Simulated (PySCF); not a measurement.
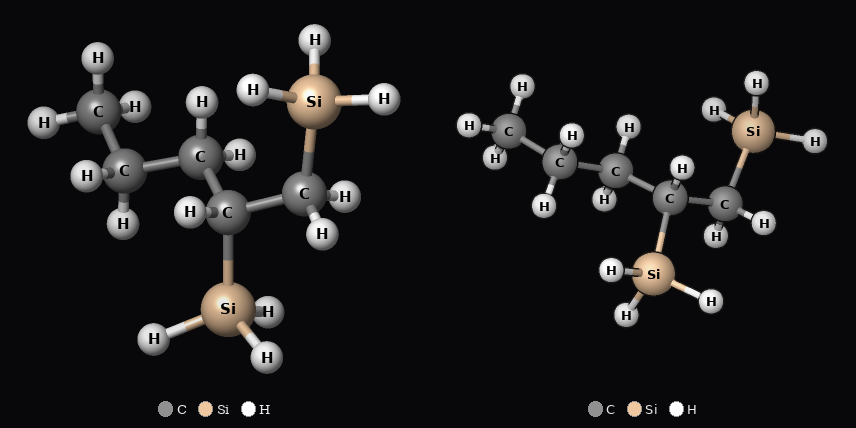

Both panels show the same species.

> Count the atoms of each element.

C₅H₁₆Si₂, 23 atoms: 5 carbon, 16 hydrogen and 2 silicon.

> Write the SMILES.

CCC[C@@H]([SiH3])C[SiH3]

> Describe its rings.

It has no ring.

> Name some functional groups or characteristic bonds that it holds.

Among them: Si–H bond.

> How many bonds of each kind are drawn?

10 C–H, 6 Si–H, 4 C–C, 2 C–Si.

The parts below concern this one geometry. Atoms keep their numbers from picture to picture. The computed structure is the end point of a PBE0-D3(BJ)/def2-SVP optimisation. No frequency run is at hand to confirm it as a minimum.

## Shape

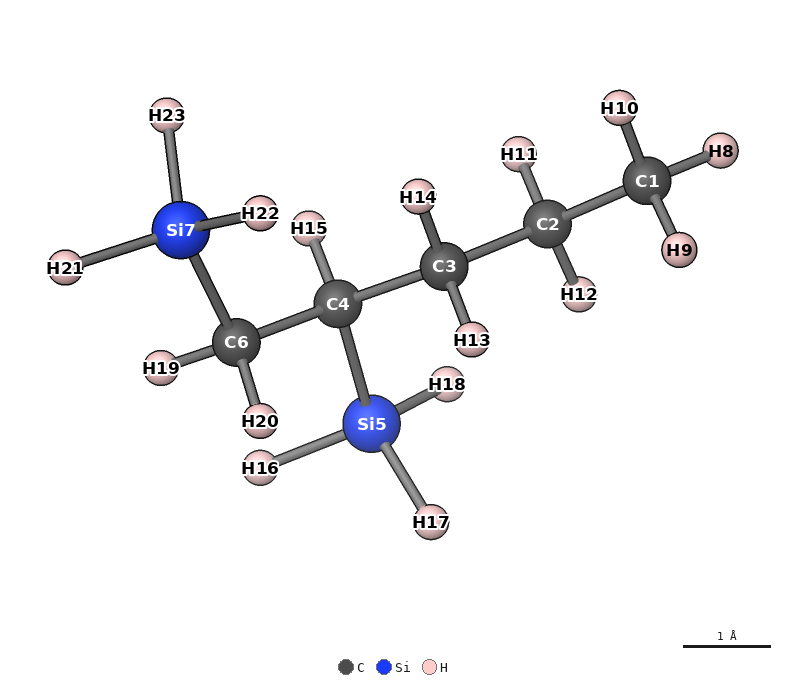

No frequency run is at hand to confirm it as a minimum.

Give the bond lengths. Leave out bonds to hydrogen.

```json
{"bond": "C1–C2", "length (Å)": "1.520", "order": "single"}
{"bond": "C2–C3", "length (Å)": "1.523", "order": "single"}
{"bond": "C3–C4", "length (Å)": "1.532", "order": "single"}
{"bond": "C4–Si5", "length (Å)": "1.902", "order": "single"}
{"bond": "C4–C6", "length (Å)": "1.539", "order": "single"}
{"bond": "C6–Si7", "length (Å)": "1.894", "order": "single"}
```

## Electronic properties

No frequency run is at hand to confirm it as a minimum. Properties computed with ωB97X-D/def2-SVPD, gas phase (PySCF 2.14.0). Excitations: vertical, linear response.

Predict the main results.

- dipole moment: 0.40 D
- HOMO energy (Kohn–Sham orbital): −9.57 eV
- LUMO energy (Kohn–Sham orbital): 1.95 eV
- HOMO–LUMO gap: 11.53 eV
- mean static polarisability: 118.5 bohr³
- lowest vertical singlet excitation: 7.47 eV
- its oscillator strength: 0.000
- brightest of the 10 lowest singlets: 8.44 eV
- its oscillator strength: 0.17

## NMR shielding

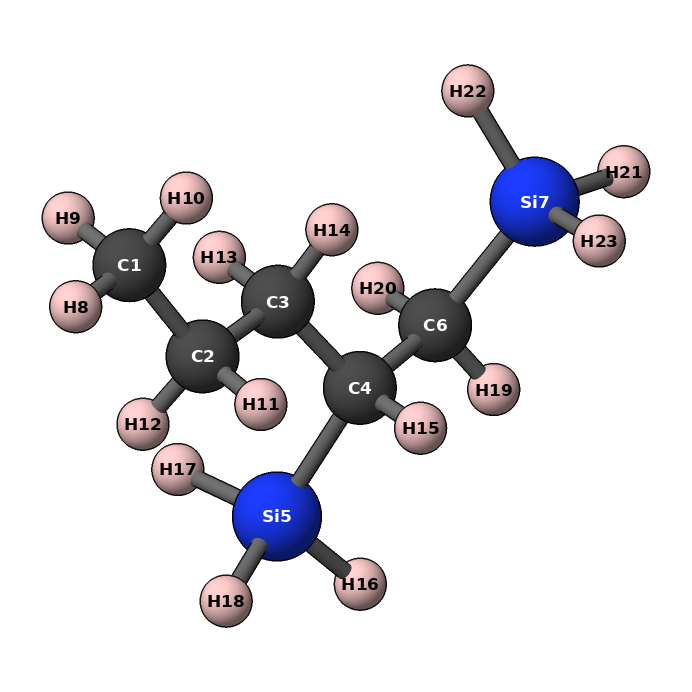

No frequency run is at hand to confirm it as a minimum. Level of theory: GIAO HF/pcSseg-1 NMR shielding, non-relativistic, gas phase (PySCF 2.14.0). Principal shieldings σ11 ≤ σ22 ≤ σ33, span Ω = σ33 − σ11, skew κ = 3(σiso − σ22)/Ω.

Give the shielding tensors of the C atoms.

| atom | σ11 | σ22 | σ33 | σiso | Ω | κ |
| --- | --- | --- | --- | --- | --- | --- |
| C1 | 163.7 | 168.9 | 190.9 | 174.5 | 27.2 | 0.62 |
| C2 | 158.3 | 166.3 | 177.0 | 167.2 | 18.6 | 0.14 |
| C3 | 141.1 | 153.6 | 176.8 | 157.1 | 35.7 | 0.30 |
| C4 | 162.8 | 180.7 | 186.6 | 176.7 | 23.9 | −0.50 |
| C6 | 166.1 | 178.3 | 199.4 | 181.3 | 33.3 | 0.27 |

Shieldings and span in ppm.

## Charges

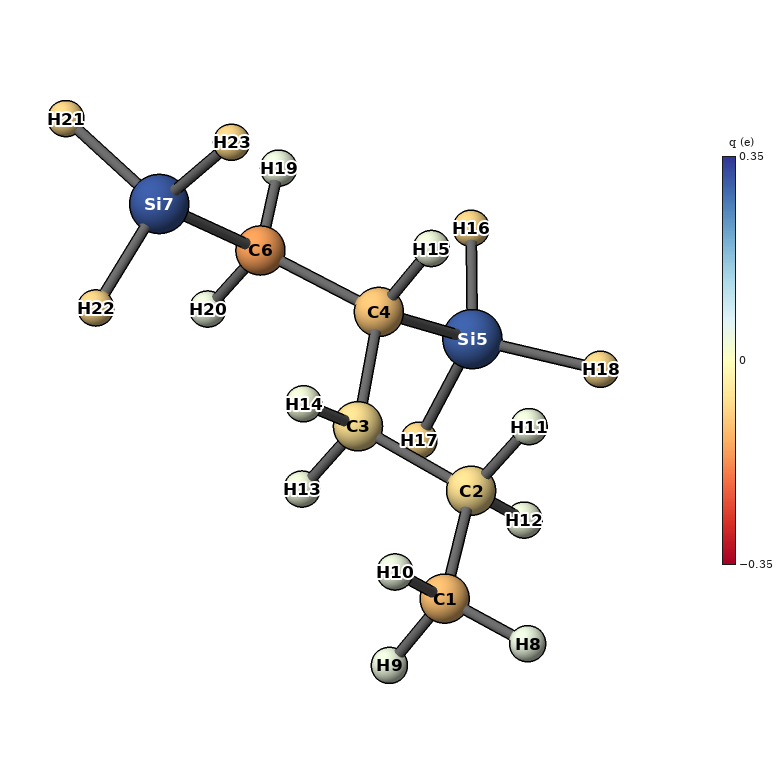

Atoms are coloured by their Hirshfeld charges. No frequency run is at hand to confirm it as a minimum. Method: PBE0/pcSseg-1, gas phase (PySCF 2.14.0).

> Which atom carries the highest charge (most positive or least negative)?

Si7 (0.31 e).

> And the lowest?

C6 (−0.15 e).

Give the Hirshfeld charges atom by atom.

```csv
atom,value (e)
C1,−0.11
C2,−0.06
C3,−0.07
C4,−0.10
Si5,0.30
C6,−0.15
Si7,0.31
H8,0.04
H9,0.04
H10,0.04
H11,0.04
H12,0.03
H13,0.03
H14,0.03
H15,0.03
H16,−0.08
H17,−0.08
H18,−0.08
H19,0.04
H20,0.04
H21,−0.08
H22,−0.08
H23,−0.08
```

Wall-clock times with 23 atoms in the input: HF/pcSseg-1 NMR shielding, 57 s; PBE0/pcSseg-1 NMR shielding, 2.1 min; TDDFT wB97X-D/def2-SVPD, 7.5 min; PBE0-D3(BJ)/def2-SVP geometry optimisation, 8.5 min. They ran on one thread of Intel Xeon at 2.5 GHz. This isn't a like-for-like benchmark. The hosts were shared with other jobs, which can slow a run.
